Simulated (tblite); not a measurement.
# IPEA1-xTB run of BSiN2H6Cl (SMILES NB(Cl)N[SiH3])

Aim: the vertical ionisation energy of BSiN2H6Cl at IPEA1-xTB, from 2 runs. 

The results are computed with tblite 0.8.0.

4 further runs of the same task are left out: 1 that didn't finish, 3 set aside as unsound or not needed.

## 1. The molecule

BSiN2H6Cl has 11 atoms, charge 0, and is taken as a singlet. SMILES: `NB(Cl)N[SiH3]`. The shape comes from a force field and isn't a relaxed structure. This is one conformer, not always the lowest.

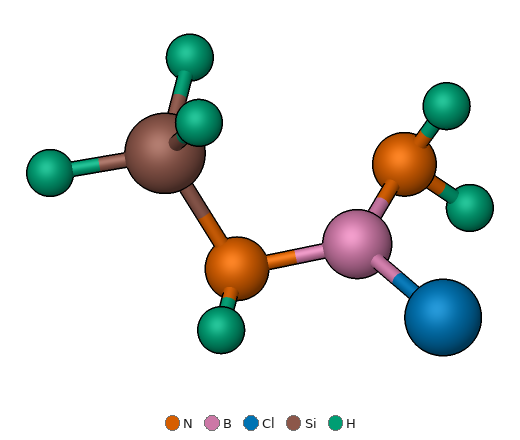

The structure, seen from a chosen angle (nitrogen orange, boron pink, chlorine blue, silicon brown, hydrogen teal).

## 2. Energy and gradient at IPEA1-xTB

The input, script.py:

```python
import json
import numpy as np
from tblite.interface import Calculator

symbols = ["N", "B", "Cl", "N", "Si", "H", "H", "H", "H", "H", "H"]
numbers = np.array([7, 5, 17, 7, 14, 1, 1, 1, 1, 1, 1])
positions = np.array([  # bohr
    [-2.526186, 2.105722, 0.983791],
    [-0.591673, 1.596630, -0.988516],
    [1.125332, 4.218247, -2.506344],
    [-0.004724, -1.096608, -1.841727],
    [1.315627, -2.797551, 0.695230],
    [-3.890379, 3.468970, 0.111494],
    [-1.689226, 3.168693, 2.444172],
    [1.250621, -1.049365, -3.312312],
    [-0.403079, -2.814936, 2.989547],
    [3.687801, -1.520852, 1.490994],
    [1.849475, -5.386475, -0.027401],
])

calc = Calculator("IPEA1-xTB", numbers, positions, charge=0, uhf=0)
result = calc.singlepoint()

print(f"E(total): {result.get('energy'):.8f} Eh")
eps = np.atleast_2d(result.get("orbital-energies")) * 27.211386
occ = np.atleast_2d(result.get("orbital-occupations"))
filled = occ.sum(axis=0) if eps.shape[0] == 1 else occ[0]
homo = np.nonzero(filled > 0.5)[0].max()
print(f"HOMO {eps[0, homo]:.4f} eV")
if homo + 1 < eps.shape[1]:
    print(f"LUMO {eps[0, homo + 1]:.4f} eV, gap {eps[0, homo + 1] - eps[0, homo]:.4f} eV")
mu = result.get("dipole") * 2.541746
print(f"Dipole moment: {np.linalg.norm(mu):.4f} D, components " + " ".join(f"{c:.4f}" for c in mu))
q = result.get("charges")
g = result.get("gradient")
print("atom     charge      dE/dx        dE/dy        dE/dz   (Eh/bohr)")
for i, s in enumerate(symbols):
    print(f"{s:<2}{i + 1:<3} {q[i]:9.4f} {g[i, 0]:12.7f} {g[i, 1]:12.7f} {g[i, 2]:12.7f}")
print(f"gradient norm {np.linalg.norm(g):.6f} Eh/bohr")
out = {k: np.asarray(result.get(k)).tolist() for k in ("energy", "gradient", "charges", "dipole", "orbital-energies", "orbital-occupations")}
out.update(symbols=symbols, positions=(positions * 0.529177210903).tolist())
json.dump(out, open("results.json", "w"))
```

Started as:

```sh
$ python script.py
```

Standard output:

```text
------------------------------------------------------------
  cycle        total energy    energy error   density error
------------------------------------------------------------
      1     -18.48761864980  -1.8629250E+01   5.7149617E-01
      2     -18.82793397146  -3.4031532E-01   2.9159133E-01
      3     -18.90018868595  -7.2254714E-02   2.0343717E-01
      4     -18.97325718814  -7.3068502E-02   2.3338837E-02
      5     -18.97504565340  -1.7884653E-03   5.7158664E-03
      6     -18.97515188159  -1.0622820E-04   2.2215995E-03
      7     -18.97516111120  -9.2296083E-06   9.5788174E-04
      8     -18.97516295526  -1.8440568E-06   1.6470739E-04
      9     -18.97516299105  -3.5790183E-08   4.0970510E-05
     10     -18.97516299474  -3.6907863E-09   1.6405053E-05
------------------------------------------------------------

 total:                                   0.006 sec
E(total): -18.97516299 Eh
HOMO -12.3513 eV
LUMO -6.7286 eV, gap 5.6227 eV
Dipole moment: 0.5492 D, components -0.0658 0.5413 0.0652
atom     charge      dE/dx        dE/dy        dE/dz   (Eh/bohr)
N 1     -0.3219   -0.0038964   -0.0537984    0.0435062
B 2      0.1356   -0.0077418    0.0239260    0.0217501
Cl3     -0.1845    0.0289469    0.0424732   -0.0235884
N 4     -0.2647   -0.0048981   -0.0698860   -0.0320632
Si5      0.2283    0.0029663    0.0007299   -0.0336994
H 6      0.1795   -0.0387930    0.0428777   -0.0339975
H 7      0.1822    0.0153187    0.0109455    0.0150832
H 8      0.1998    0.0052423    0.0027495    0.0071605
H 9     -0.0570   -0.0168209   -0.0010451    0.0294764
H 10    -0.0533    0.0164772    0.0113388    0.0055251
H 11    -0.0440    0.0031988   -0.0103113    0.0008469
gradient norm 0.151840 Eh/bohr
```

It took 0.12 s on 1 thread of Arm Neoverse V2, shared host.

## 3. The doublet cation at the same level

The input, calc.py:

```python
import json
import numpy as np
from tblite.interface import Calculator

symbols = ["N", "B", "Cl", "N", "Si", "H", "H", "H", "H", "H", "H"]
numbers = np.array([7, 5, 17, 7, 14, 1, 1, 1, 1, 1, 1])
positions = np.array([  # bohr
    [-2.526186, 2.105722, 0.983791],
    [-0.591673, 1.596630, -0.988516],
    [1.125332, 4.218247, -2.506344],
    [-0.004724, -1.096608, -1.841727],
    [1.315627, -2.797551, 0.695230],
    [-3.890379, 3.468970, 0.111494],
    [-1.689226, 3.168693, 2.444172],
    [1.250621, -1.049365, -3.312312],
    [-0.403079, -2.814936, 2.989547],
    [3.687801, -1.520852, 1.490994],
    [1.849475, -5.386475, -0.027401],
])

calc = Calculator("IPEA1-xTB", numbers, positions, charge=1, uhf=1)
res = calc.singlepoint()

print(f"E(total): {res.get('energy'):.8f} Eh")
eps = np.atleast_2d(res.get("orbital-energies")) * 27.211386
occ = np.atleast_2d(res.get("orbital-occupations"))
filled = occ.sum(axis=0) if eps.shape[0] == 1 else occ[0]
homo = np.nonzero(filled > 0.5)[0].max()
print(f"HOMO {eps[0, homo]:.4f} eV")
if homo + 1 < eps.shape[1]:
    print(f"LUMO {eps[0, homo + 1]:.4f} eV, gap {eps[0, homo + 1] - eps[0, homo]:.4f} eV")
mu = res.get("dipole") * 2.541746
print(f"Dipole moment: {np.linalg.norm(mu):.4f} D, components " + " ".join(f"{c:.4f}" for c in mu))
q = res.get("charges")
g = res.get("gradient")
print("atom     charge      dE/dx        dE/dy        dE/dz   (Eh/bohr)")
for i, s in enumerate(symbols):
    print(f"{s:<2}{i + 1:<3} {q[i]:9.4f} {g[i, 0]:12.7f} {g[i, 1]:12.7f} {g[i, 2]:12.7f}")
print(f"gradient norm {np.linalg.norm(g):.6f} Eh/bohr")
out = {k: np.asarray(res.get(k)).tolist() for k in ("energy", "gradient", "charges", "dipole", "orbital-energies", "orbital-occupations")}
out.update(symbols=symbols, positions=(positions * 0.529177210903).tolist())
json.dump(out, open("results.json", "w"))
```

Started as:

```sh
$ python calc.py
```

Standard output:

```text
------------------------------------------------------------
  cycle        total energy    energy error   density error
------------------------------------------------------------
      1     -17.79341845596  -1.7935050E+01   5.9004288E-01
      2     -18.10352508723  -3.1010663E-01   3.2331720E-01
      3     -18.27640665867  -1.7288157E-01   2.5771458E-01
      4     -18.36753073912  -9.1124080E-02   1.1278162E-01
      5     -18.41804417163  -5.0513433E-02   6.1737064E-02
      6     -18.43495759493  -1.6913423E-02   2.4667997E-02
      7     -18.42516901591   9.7885790E-03   4.6379512E-02
      8     -18.41712139591   8.0476200E-03   6.0472646E-02
      9     -18.42960704926  -1.2485653E-02   3.7835095E-02
     10     -18.43463545046  -5.0284012E-03   2.3172743E-02
     11     -18.43428187451   3.5357594E-04   2.4392809E-02
     12     -18.43755466600  -3.2727915E-03   6.6827664E-03
     13     -18.43763529067  -8.0624672E-05   5.5749609E-03
     14     -18.43781460876  -1.7931809E-04   1.9927715E-03
     15     -18.43783500394  -2.0395179E-05   3.4427808E-04
     16     -18.43782888065   6.1232834E-06   1.0168581E-03
     17     -18.43783535504  -6.4743896E-06   1.2699433E-04
     18     -18.43783542146  -6.6415314E-08   3.2861622E-05
     19     -18.43783542060   8.5438501E-10   2.8777700E-05
     20     -18.43783542548  -4.8803521E-09   8.4708282E-06
------------------------------------------------------------

 total:                                   0.009 sec
E(total): -18.43783543 Eh
HOMO -16.7437 eV
LUMO -10.8965 eV, gap 5.8471 eV
Dipole moment: 1.6479 D, components 1.3278 0.8627 0.4563
atom     charge      dE/dx        dE/dy        dE/dz   (Eh/bohr)
N 1     -0.2335   -0.0138956   -0.0685983    0.0485493
B 2      0.1619   -0.0092839    0.0258968    0.0276523
Cl3      0.0427    0.0343906    0.0462459   -0.0297797
N 4     -0.2274   -0.0109538   -0.0710057   -0.0363208
Si5      0.3976    0.0089326    0.0063064   -0.0254804
H 6      0.2448   -0.0333685    0.0463788   -0.0353732
H 7      0.2356    0.0178069    0.0139815    0.0110758
H 8      0.2409    0.0056287    0.0038274    0.0103585
H 9      0.0359   -0.0131977   -0.0034464    0.0232091
H 10     0.0620    0.0126746    0.0066855    0.0045303
H 11     0.0395    0.0012661   -0.0062719    0.0015789
gradient norm 0.162893 Eh/bohr
```

It took 0.12 s on 1 thread of Arm Neoverse V2, shared host.

## 4. Summary of results

Level: IPEA1-xTB.

```
                                             quantity         value
                      singlet BSiN2H6Cl: total energy  -18.97516 Eh
                     singlet BSiN2H6Cl: dipole moment        0.55 D
                       singlet BSiN2H6Cl: HOMO energy     -12.35 eV
                       singlet BSiN2H6Cl: LUMO energy      -6.73 eV
                     singlet BSiN2H6Cl: HOMO–LUMO gap       5.62 eV
          singlet BSiN2H6Cl: largest force on an atom    3.962 eV/Å
                         doublet cation: total energy  -18.43784 Eh
doublet cation: HOMO energy (as the program lists it)     -16.74 eV
doublet cation: LUMO energy (as the program lists it)     -10.90 eV
             doublet cation: largest force on an atom    4.380 eV/Å
   vertical ionisation energy (to the doublet cation)     14.621 eV
```

What this shows: The vertical ionisation energy comes to 14.62 eV (337 kcal/mol). The largest force (singlet BSiN2H6Cl) is 3.96 eV/Å: the shape isn't a stationary point for this species at this level. xTB total energies overstate such differences by several eV unless an empirical shift is taken off; none is applied here. Mulliken charges (singlet BSiN2H6Cl) run from -0.32 on N1 to +0.23 on Si5.
